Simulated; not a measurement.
BN: single-point calculation

- system: BN (10 atoms in the cell)
- method: DFT, PBEsol, plane waves, PAW, no spin polarisation

The structure was built on a prototype by a generator; it need not be a known phase.

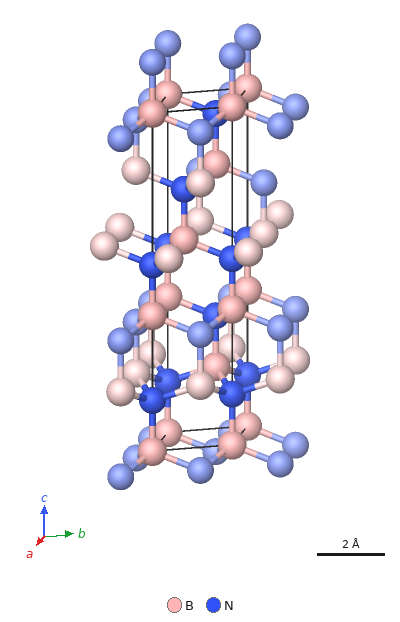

The structure as given in the input (ball-and-stick view of the cell of the calculation, seen slightly off an axis; neighbours outside the cell are drawn fainter). Near neighbours in the crystal (not all of them lie inside the picture): B has 4 N at 1.56 to 1.57 Å; N has 4 B at 1.56 to 1.57 Å.

## Input file
```yaml
crystal:
  lattice:
    - [2.5460536251, 0.0, 0.0]
    - [-1.2730268125, 2.2049471187, 0.0]
    - [0.0, 0.0, 10.4482699616]
  atoms:
    - { symbol: B, position: [0.0, 0.0, -0.0008256434] }
    - { symbol: "N", position: [0.0, 0.0, 0.1498269194] }
    - { symbol: B, position: [0.3333333333, 0.6666666667, 0.2003413965] }
    - { symbol: "N", position: [0.3333333333, 0.6666666667, 0.3509078634] }
    - { symbol: B, position: [0.0, 0.0, 0.4009913952] }
    - { symbol: "N", position: [0.0, 0.0, 0.5503927796] }
    - { symbol: B, position: [0.6666666667, 0.3333333333, 0.6002068413] }
    - { symbol: "N", position: [0.6666666667, 0.3333333333, 0.7497138305] }
    - { symbol: B, position: [0.3333333333, 0.6666666667, 0.7994800915] }
    - { symbol: "N", position: [0.3333333333, 0.6666666667, 0.9489645261] }
basis:
  ecutwfc: 420
  ecutrho_ratio: 9
kpoints:
  mp_grid: { grid: [4, 4, 1] }
hamiltonian:
  xc: pbesol
scf:
  occupations: { method: gaussian, width: 0.02 }
  initial_density: { chi_scale: 0.1 }
output:
  forces: true
  eigenvalues: true
  stress: true
```

Machine: 1 thread of Arm Neoverse V2, 24 GiB of memory available, shared host.

Run as:
```bash
dft run input.yaml --threads 1 --pin off --max-ram 2560MiB --backend cpu --events-out ev --progress --plain --runs-dir out
```

## What the program printed
```
Engine: dft, aarch64-unknown-linux-gnu
Pseudopotentials: kind: paw
Pseudopotential: B, paw, valence charge 3, recommended cutoff 420 eV (normal), B.paw
Pseudopotential: N, paw, valence charge 5, recommended cutoff 420 eV (normal), N.paw
Functional definition: PBEsol
  exchange = pbesol_x
  correlation = pbesol_c
Crystal: 10 atoms, lattice volume = 58.656 Å³
Basis set: ecut = 420 eV, 1169 PW (Γ), exchange–correlation on 54×54×216 points (8 copies of the dense FFT grid, shifted against one another)
Bands: 30, of which v1, the nominal top of the filled ones, is band 20 counted from 1 (19 counted from 0)
Symmetry: 6 space group operations
Space group: P3m1 (ITA 156), of the structure as read, at distance tolerance 3.9e-5 Å
k-points: 4 of 16 (time reversal used)
Non-local potential: B, projectors of the file, l = 0: 2, l = 1: 2, l = 2: 1
Non-local potential: N, projectors of the file, l = 0: 2, l = 1: 2, l = 2: 1
PAW form: soft (Blöchl's): semilocal exchange-correlation on the pseudo side does not see the compensation charge
PAW frozen core: B, regenerated for the run's functional, and the local potential with it (the file was generated under x = pbe(κ = 0.804, μ = 0.2195149727645171), c = pbe(β = 0.06672455060314922))
PAW frozen core: N, regenerated for the run's functional, and the local potential with it (the file was generated under x = pbe(κ = 0.804, μ = 0.2195149727645171), c = pbe(β = 0.06672455060314922))
PAW one-centre angular grid: B, 110 points (default); XC on 64 Gauss nodes
PAW one-centre angular grid: N, 110 points (default); XC on 64 Gauss nodes
Initial density: superposition of atomic densities (chi_scale 0.1, normalization cell, long waves kept (reshape's long-wave potential 0.00 eV rms))
Initial wavefunctions: pseudopotential atomic-orbital guess
Functional: x = pbesol(κ = 0.804, μ = 0.12345679012345678), c = pbesol(β = 0.046)
SCF iter   1: F=—  HF=-2672.235149 eV  |F-HF|=—  |Δ(HF+E_count)|=         —  Δρ=1.42e-1  dr2=9.49e0  ethr=3.10e-3  ⟨swp⟩=6.2  Hψ=548  notcnv=0
preconditioner: auto → none  [insulator: Δε(μ)=6.245 eV  Ē_g=18.262 eV  σ=0.020 eV  W_gap=1.00  n_scr=8 (ndim 8)  ℏωp=30.7 eV  f_vac=0.000  D(μ)=0.00/eV (n_scr^D=0)  ε∞_Penn≈3.8]
SCF iter   2: F=—  HF=-2669.116432 eV  |F-HF|=—  |Δ(HF+E_count)|=    3.12e0  Δρ=4.97e-2  dr2=7.76e-1  ethr=3.10e-3  ⟨swp⟩=2.8  Hψ=257  notcnv=0  defer=23
SCF iter   3: F=—  HF=-2668.925970 eV  |F-HF|=—  |Δ(HF+E_count)|=   1.90e-1  Δρ=1.35e-2  dr2=5.00e-2  ethr=1.94e-3  ⟨swp⟩=2.8  Hψ=160  notcnv=0  defer=23
SCF iter   4: F=—  HF=-2668.921124 eV  |F-HF|=—  |Δ(HF+E_count)|=   4.85e-3  Δρ=1.12e-3  dr2=3.40e-4  ethr=1.25e-4  ⟨swp⟩=3.0  Hψ=191  notcnv=0  defer=23
SCF iter   5: F=—  HF=-2668.921173 eV  |F-HF|=—  |Δ(HF+E_count)|=   4.89e-5  Δρ=2.82e-4  dr2=3.25e-5  ethr=8.51e-7  ⟨swp⟩=2.0  Hψ=171  notcnv=0  defer=3
automatic band count: iteration 5 solves 25 bands in place of 30: the levels show a gap, and the empty bands left out lie too high to hold charge; the band table lists the bands solved (type scf.n_extra_bands for more)
SCF iter   6: F=—  HF=-2668.921167 eV  |F-HF|=—  |Δ(HF+E_count)|=   5.48e-6  Δρ=3.31e-5  dr2=3.53e-7  ethr=8.12e-8  ⟨swp⟩=2.0  Hψ=169  notcnv=0  defer=3
SCF iter   7: F=-2668.921167 eV  HF=-2668.921168 eV  |F-HF|=4.34e-8  |Δ(HF+E_count)|=   5.02e-8  Δρ=9.96e-6  dr2=6.75e-8  ethr=2.50e-10  ⟨swp⟩=11.5  Hψ=499  notcnv=0
SCF 1 converged in 7 iterations: F = -2668.921167 eV  dr2 = 6.75e-8
  greatest PAW one-centre occupation: 0.784 electrons in one spin orbital (limit 2), on the N atom at site 9 (counted from 0), in its partial waves of l = 0
```

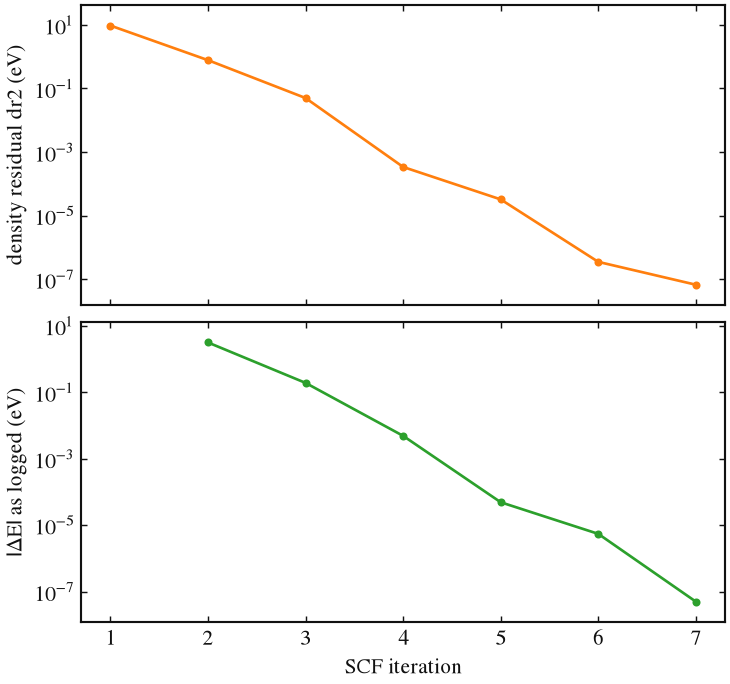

Convergence of the self-consistent field: density residual dr2 and size of the energy change against the SCF iteration. The residual falls at every step.

```
SCF converged after 7 iterations
Free energy (F): -2668.921167 eV
Harris-Foulkes:  -2668.921168 eV  (|F-HF|=4.34e-8)
Internal energy: -2668.921167 eV  (E = F + TS)
E sigma→0 (E₀):  -2668.921167 eV
Fermi energy:    13.826807 eV
--- Per-component energies (eV) ---
  E_band       = 133.251530
  E_kinetic    = 927.927339
  E_local      = -871.592724  (includes V_loc(G=0)·N_el)
  E_nonlocal   = 283.603755
  E_hartree    = 242.781072
  E_xc         = -463.875671
  E_vxc        = -579.126007  (∫ρ·V_xc dr)
  E_paw        = -993.028840  (= ΣΔE_a)
  E_vpaw       = -113.122895  (= ΣTr[D̂ρ^β])
  E_aug_tail   = 0.000002  (compensation charges beyond the density's cutoff)
  E_ewald      = -1794.950149
  E_core_change = 0.214049  (= ΣΔE_core)
  E_smearing   = -0.000000  (= −TS)
  E_closure    = 0.000000  (closes the sum)
  Σ components = -2668.921167   (vs F -2668.921167, Δ=0.00e0)
--- Forces (eV/Å), atoms counted from 1 ---
  atom   1  B     -0.00000000     0.00000000    -0.04467198
  atom   2  N      0.00000000     0.00000000     0.04876095
  atom   3  B      0.00000000    -0.00000000    -0.05306678
  atom   4  N     -0.00000000     0.00000000     0.05423949
  atom   5  B      0.00000000     0.00000000    -0.04977007
  atom   6  N     -0.00000000    -0.00000000     0.03986733
  atom   7  B      0.00000000     0.00000000    -0.04698946
  atom   8  N      0.00000000    -0.00000000     0.04102499
  atom   9  B      0.00000000     0.00000000    -0.02500568
  atom  10  N     -0.00000000    -0.00000000     0.03561259
  max |Σ_I F_I| component: 1.39e-6 eV/Å
--- Stress (GPa, compression-positive) ---
        0.997640       0.000000       0.000000
        0.000000       0.997640      -0.000000
        0.000000      -0.000000      -1.022428
  P = ⅓ Tr σ = 0.3243 GPa (3.243 kbar)
--- Band table (eV) ---
  k-point 0: bands = ["-9.0856", "-8.1290", "-8.1097", "-5.6320", "-5.5891", "1.5867", "1.6357", "7.1919", "7.2007", "9.4144", "9.4144", "9.4608", "9.4608", "10.4683", "10.4683", "10.4934", "10.4934", "11.2144", "11.3320", "11.3320", "19.8894", "19.8894", "20.0479", "20.7014", "20.7274"]
  k-point 1: bands = ["-7.7438", "-6.8397", "-6.8179", "-4.5713", "-4.5208", "2.5891", "2.6707", "4.8246", "5.2784", "5.6559", "6.5478", "7.1323", "7.5108", "8.1024", "8.1768", "8.2094", "8.3995", "9.7830", "9.9983", "10.0321", "17.9941", "18.8780", "19.2615", "20.4474", "21.3548"]
  k-point 2: bands = ["-4.7727", "-4.7090", "-4.0591", "-4.0299", "-3.4834", "0.6106", "1.3841", "2.2257", "2.3269", "2.7619", "5.4905", "6.1336", "6.2622", "6.3125", "7.1374", "7.1580", "7.5847", "8.8850", "8.8894", "8.9215", "16.3216", "17.5450", "18.0643", "19.4161", "20.9083"]
  k-point 3: bands = ["-5.3625", "-4.6822", "-4.6625", "-3.3458", "-3.2959", "2.5718", "2.6780", "2.7784", "2.9269", "3.4056", "4.3600", "5.0604", "5.3093", "5.5933", "5.9826", "6.2494", "6.4821", "8.1091", "8.1714", "8.6364", "18.3128", "19.3771", "19.4637", "20.4504", "22.2257"]
```

## Summary

| quantity | value |
| --- | --- |
| outcome | converged |
| space group (tolerance 0.01 Å) | P3m1 (156) |
| electrons treated | 40 |
| free energy | −2668.9212 eV |
| Fermi energy | 13.827 eV |
| gap on the k-point mesh | 4.99 eV |
| pressure | 0.32 GPa |
| largest force (length of the vector) | 0.054 eV/Å |
| wall time | 0.99 s |
| peak memory | 0.29 GiB |

## Remarks

Settings chosen away from the usual ones: scf.initial_density.chi_scale set to 0.1; kpoints.mp_grid.grid set to [4, 4, 1] (from [12, 12, 3]); basis.ecutrho_ratio set to 9. These settings are looser than, or depart from, a standard set-up, so the numbers are not reference values for this system.
